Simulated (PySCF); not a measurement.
## Two runs on C2H4ClOS

System: C2H4ClOS, charge −1.
Method of run A: GIAO PBE0/pcSseg-1 NMR shielding, non-relativistic, IEF-PCM tetrahydrofuran (PySCF 2.14.0).

The geometry comes from this level: GFN2-xTB. Text and figures count atoms from 1; the logs count them from 0 in places.

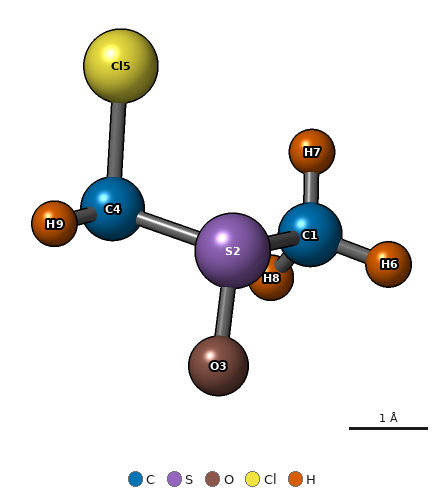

**Figure 1.** The structure as given in the input (ball-and-stick view, seen at a tilt; atoms are numbered from 1 in the order of the input). Bond lengths as drawn: C–Cl 1.83 Å, C–H 1.08 to 1.11 Å, C–S 1.79 to 1.87 Å and O–S 1.49 Å.

**Input, run A**
```
{"job": {"kind": "nmr", "xc": "PBE0", "basis": "pcSseg-1", "solvent": "tetrahydrofuran", "pop": false}, "charge": -1, "multiplicity": 1}
C     -1.122812     0.579299    -0.438054
S      0.277566    -0.436080    -1.141444
O     -0.273918    -1.816621    -1.292638
C      1.187176    -0.510009     0.399980
Cl     2.043095     1.106105     0.519876
H     -1.902695     0.680047    -1.188517
H     -0.716245     1.549222    -0.173645
H     -1.492508     0.065643     0.442641
H      2.013903    -1.211613     0.175946
```

The first line tells a small driver script what to run in PySCF; the rest is the geometry in Å.

Command:
```bash
OMP_NUM_THREADS=1 python <driver script> task.json out
```

Hardware: 1 CPU thread, shared host.

**Output (run A)**
```
coarse grid: 8992 points
cycle   1  E = -1011.5462588152  dE =  5.308e-01  |g| = 8.601e-01  |ddm| = 2.938e+00
cycle   2  E = -1011.2025670001  dE =  3.437e-01  |g| = 1.569e+00  |ddm| = 2.704e+00
cycle   3  E = -1011.6812726324  dE = -4.787e-01  |g| = 1.968e-01  |ddm| = 2.120e+00
cycle   4  E = -1011.6894851904  dE = -8.213e-03  |g| = 6.979e-02  |ddm| = 2.641e-01
cycle   5  E = -1011.6906179839  dE = -1.133e-03  |g| = 1.998e-02  |ddm| = 7.942e-02
cycle   6  E = -1011.6907066248  dE = -8.864e-05  |g| = 5.015e-03  |ddm| = 2.516e-02
cycle   7  E = -1011.6907117834  dE = -5.159e-06  |g| = 1.878e-03  |ddm| = 6.606e-03
final grid: 78608 points
cycle   8  E = -1011.7327108383  dE = -1.014e-05  |g| = 1.078e-02  |ddm| = 2.175e-02
cycle   9  E = -1011.7326750835  dE =  3.575e-05  |g| = 1.682e-02  |ddm| = 2.536e-02
cycle  10  E = -1011.7327347149  dE = -5.963e-05  |g| = 2.226e-03  |ddm| = 1.670e-02
cycle  11  E = -1011.7327356199  dE = -9.050e-07  |g| = 2.682e-04  |ddm| = 1.943e-03
cycle  12  E = -1011.7327356362  dE = -1.627e-08  |g| = 5.214e-05  |ddm| = 2.614e-04
cycle  13  E = -1011.7327356368  dE = -6.257e-10  |g| = 2.297e-05  |ddm| = 9.621e-05
converged SCF energy = -1011.7327356368

GIAO shielding tensors (ppm)
atom      isotropic    diamagn.    paramagn.     s11        s22        s33       span
  0 C      134.984     252.592    -117.608     94.515    123.520    186.915     92.400
  1 S      137.590    1051.165    -913.575     50.639     73.981    288.151    237.512
  2 O      284.546     398.867    -114.321    123.836    305.923    423.879    300.043
  3 C      107.252     250.009    -142.757     75.481    105.088    141.187     65.707
  4 Cl     966.828    1147.301    -180.474    828.831    967.146   1104.505    275.674
  5 H       29.350      29.588      -0.238     25.589     27.567     34.894      9.306
  6 H       29.264      30.001      -0.737     24.603     29.846     33.343      8.740
  7 H       30.447      30.204       0.243     27.329     29.869     34.141      6.812
  8 H       28.241      31.704      -3.463     22.888     29.399     32.436      9.548
```

The input of run B differs as follows (lines with − go, lines with + come):
```diff
-C     -1.122812     0.579299    -0.438054
-S      0.277566    -0.436080    -1.141444
-O     -0.273918    -1.816621    -1.292638
-C      1.187176    -0.510009     0.399980
-Cl     2.043095     1.106105     0.519876
-H     -1.902695     0.680047    -1.188517
-H     -0.716245     1.549222    -0.173645
-H     -1.492508     0.065643     0.442641
-H      2.013903    -1.211613     0.175946
+C     -1.259477     0.539953    -0.107251
+S      0.370070    -0.251182    -0.881532
+O     -0.127190    -1.636358    -1.131447
+C      1.444241    -0.368813     0.393088
+Cl     2.625685     0.905276     0.615908
+H     -2.022986     0.571513    -0.877699
+H     -1.013705     1.540779     0.233165
+H     -1.575992    -0.083890     0.721001
+H      1.559356    -1.217278     1.034768
```

What does this change do to the results?

With the same method and basis, run B lies 9.0 kcal/mol higher. The HOMO goes from −4.05 to −3.47 eV. The LUMO goes from 1.87 to 2.20 eV. Of all shieldings, the largest change is that of C4, by +43.6 ppm. The SCF takes 14 iterations against 13.

**Output (run B)**
```
coarse grid: 8992 points
cycle   1  E = -1011.5321377041  dE =  6.490e-01  |g| = 8.626e-01  |ddm| = 3.088e+00
cycle   2  E = -1011.2329672025  dE =  2.992e-01  |g| = 1.503e+00  |ddm| = 2.872e+00
cycle   3  E = -1011.6667208743  dE = -4.338e-01  |g| = 2.003e-01  |ddm| = 2.253e+00
cycle   4  E = -1011.6753652934  dE = -8.644e-03  |g| = 6.320e-02  |ddm| = 2.551e-01
cycle   5  E = -1011.6762838319  dE = -9.185e-04  |g| = 1.858e-02  |ddm| = 7.613e-02
cycle   6  E = -1011.6763580979  dE = -7.427e-05  |g| = 4.990e-03  |ddm| = 2.375e-02
cycle   7  E = -1011.6763630134  dE = -4.915e-06  |g| = 2.162e-03  |ddm| = 6.893e-03
final grid: 78608 points
cycle   8  E = -1011.7183655410  dE = -1.264e-05  |g| = 1.078e-02  |ddm| = 2.291e-02
cycle   9  E = -1011.7183293573  dE =  3.618e-05  |g| = 1.680e-02  |ddm| = 2.650e-02
cycle  10  E = -1011.7183903733  dE = -6.102e-05  |g| = 1.923e-03  |ddm| = 1.732e-02
cycle  11  E = -1011.7183910253  dE = -6.520e-07  |g| = 2.898e-04  |ddm| = 1.770e-03
cycle  12  E = -1011.7183910428  dE = -1.755e-08  |g| = 8.956e-05  |ddm| = 3.617e-04
cycle  13  E = -1011.7183910446  dE = -1.823e-09  |g| = 3.700e-05  |ddm| = 1.458e-04
cycle  14  E = -1011.7183910450  dE = -3.531e-10  |g| = 7.428e-06  |ddm| = 4.980e-05
converged SCF energy = -1011.7183910450

GIAO shielding tensors (ppm)
atom      isotropic    diamagn.    paramagn.     s11        s22        s33       span
  0 C      124.265     253.655    -129.390     88.838     99.144    184.813     95.975
  1 S      113.288    1049.440    -936.152     18.957    110.682    210.225    191.268
  2 O      259.772     400.686    -140.914     89.478    224.419    465.418    375.940
  3 C      150.854     255.895    -105.041    104.246    153.844    194.474     90.228
  4 Cl     965.624    1146.106    -180.482    843.677    933.357   1119.837    276.160
  5 H       29.397      30.959      -1.562     26.422     27.354     34.416      7.994
  6 H       30.032      31.065      -1.034     28.027     28.971     33.097      5.070
  7 H       30.711      31.507      -0.795     28.004     31.225     32.906      4.902
  8 H       29.191      32.482      -3.291     23.112     30.392     34.068     10.956
```

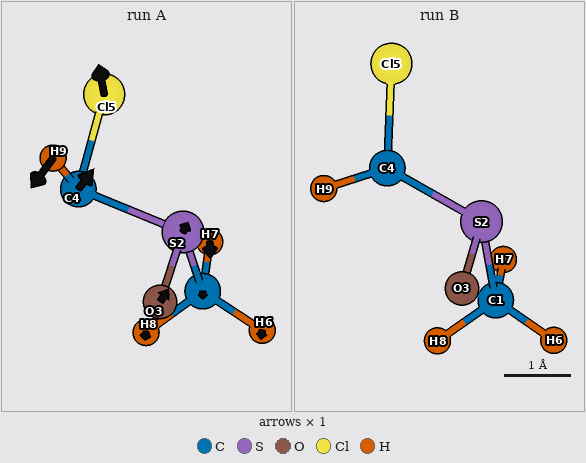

**Figure 2.** The two input geometries at one scale (ball-and-stick view, seen at an oblique angle). The black arrows on the first give the shifts of the atoms after the best rigid fit, at true length. The largest move after the best rigid fit is that of H9, 0.73 Å. By element the largest moves are H 0.73 Å, Cl 0.66 Å, C 0.42 Å, O 0.25 Å, S 0.20 Å. Among the contacts that change: S2–C4 1.791 → 1.671 Å, C1–S2 1.867 → 1.970 Å, C4–Cl5 1.833 → 1.752 Å, C4–H9 1.107 → 1.070 Å.

**The two runs side by side**

```csv
quantity,run A,run B
outcome,converged,converged
total energy (hartree),−1011.732736,−1011.718391
HOMO (eV),−4.05,−3.47
LUMO (eV),1.87,2.20
shielding of C1 (ppm),135.0,124.3
shielding of S2 (ppm),137.6,113.3
shielding of O3 (ppm),284.5,259.8
shielding of C4 (ppm),107.3,150.9
shielding of Cl5 (ppm),966.8,965.6
shielding of H7 (ppm),29.3,30.0
shielding of H9 (ppm),28.2,29.2
SCF iterations,13,14
basis functions,119,119
wall time (shared host),6.2 s,6.4 s
```

Hardware for the timed runs behind this: one thread of AMD EPYC 7B13. The machines were shared with other jobs.
